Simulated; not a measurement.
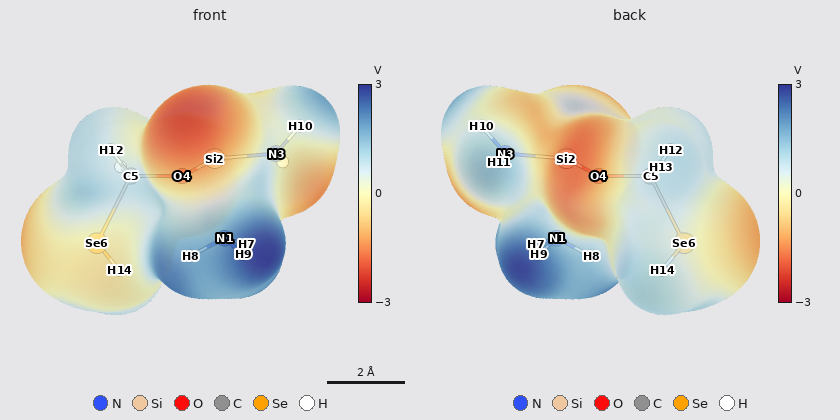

The picture shows: CH8N2OSeSi. The electrostatic potential painted on the density surface at 0.004 e/bohr³, seen from the front and from behind; red is negative and blue positive.

Computed with an electronic-structure code, RHF/def2-SVP.

```xyz
14

N    -0.6276   -1.7358    0.3064
Si    0.6233   -0.1781    1.0336
N     2.0710   -0.9976    0.5094
O     0.3017    0.6737   -0.4346
C    -0.5726    1.7029   -0.5769
Se   -2.3973    1.1576   -1.1539
H    -0.6477   -2.5241    0.9331
H    -1.5700   -1.4070    0.1574
H    -0.2636   -2.0481   -0.5807
H     2.8164   -1.1354    1.1623
H     2.4206   -0.9055   -0.4269
H    -0.7611    2.2469    0.3516
H    -0.2203    2.4044   -1.3289
H    -2.0062    0.7245   -2.4876
```

> Where is the surface potential most negative and most positive?

The most negative region (about −2.2 V) lies over Si2, the most positive (about +2.9 V) over H7 and H9.

Time and hardware: the run behind this (14 atoms in its input) took 77 s on 2 threads of Intel Xeon Platinum 8259CL (Skylake/Cascade Lake), with a peak memory of 0.47 GiB. The host was shared with other jobs. The program was a development build.
